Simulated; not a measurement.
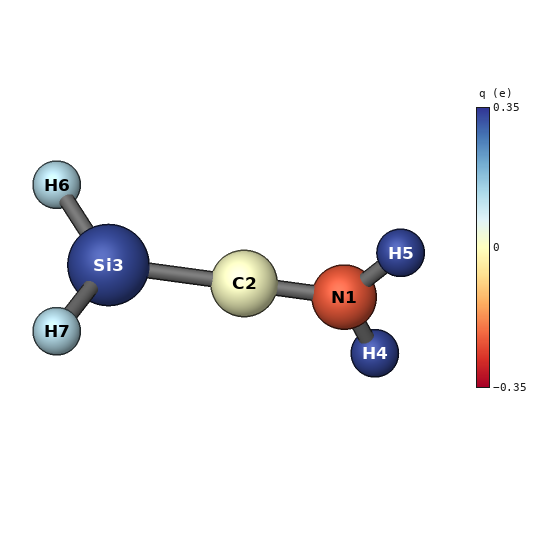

Atoms are coloured by their Mulliken charges. State: charge +1, singlet. The geometry was computed by an optimisation with PBE0-D4/def2-TZVP. No frequency run is at hand to confirm it as a minimum. Method: RKS PBE0-D4/def2-TZVP.

Which atom carries the highest charge (most positive or least negative)?

H4, H5 (0.33 e).

And the lowest?

N1 (−0.23 e).

List the Mulliken charges.

```csv
atom,value (e)
N1,−0.23
C2,0.01
Si3,0.32
H4,0.33
H5,0.33
H6,0.12
H7,0.12
```

Mulliken values depend strongly on the basis set and can even reverse the polarity of a bond.

Time and hardware: the PBE0-D4/def2-TZVP run behind this (7 atoms in its input) took 12 s of wall time on 2 threads of Arm Neoverse V1. The host was shared, so the time is rough. The program was a development build.
